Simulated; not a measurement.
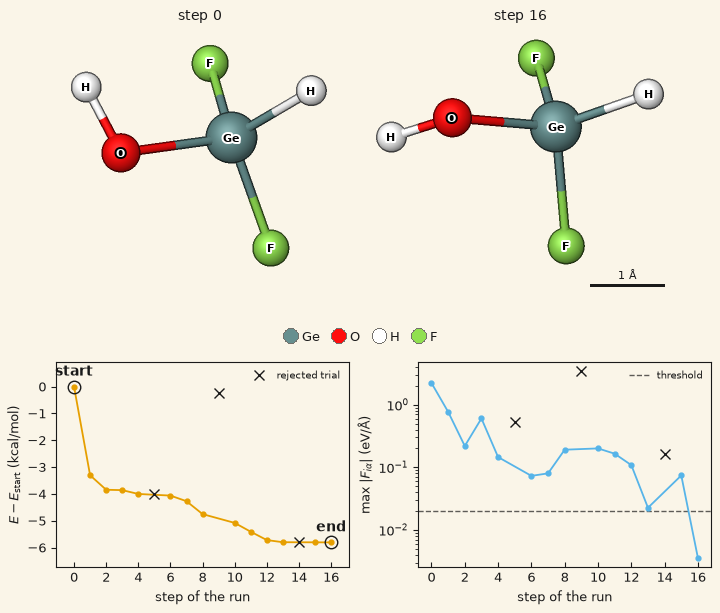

First and last geometry of a relaxation of GeH2OF2, with the history of the run. A ball-and-stick model, seen at a tilt.

The run prepares the start of a later molecular dynamics calculation, from a guessed geometry.

These are results of an electronic-structure code, RKS PBE0/def2-SVP, not measurements. Set-up: no spin polarisation; force threshold 0.02 eV/Å; at most 40 steps.

Question: What do the curves and the structures tell?

Answer: It converged. The largest move after the best rigid fit is that of an H atom, 0.77 Å. By element the largest moves are H 0.77 Å, O 0.54 Å, F 0.34 Å, Ge 0.19 Å. Near-neighbour distances that change, for instance: H–O 1.010 → 0.965 Å, F–Ge 1.680 → 1.725 Å, Ge–H 1.549 → 1.517 Å, Ge–O 1.770 → 1.743 Å. Among the angles between lasting bonds that change: F–Ge–F 109.5° → 103.4°, Ge–O–H 109.5° → 114.1°, F–Ge–H 109.5° → 111.6°. Among other motions, groups turn about Ge–O by about 100°. Over 13 accepted moves (16 points after the start) the energy falls by 5.81 kcal/mol. The largest force component goes from 2.2 to 0.0035 eV/Å. The line search rejected the trial steps at points 5, 9, 14 of the run, counted from 0.

The PBE0/def2-SVP relaxation behind this (6 atoms in its input) took 29 s on 2 threads of AMD EPYC 7R43 (Zen 3), with a peak memory of 0.18 GiB. The command was `dft run input.yaml --threads 2 --pin off --max-ram 3072MiB --backend cpu --events-out ev --progress --plain --runs-dir out`. The host was shared, so the time is rough. The program was a development build.
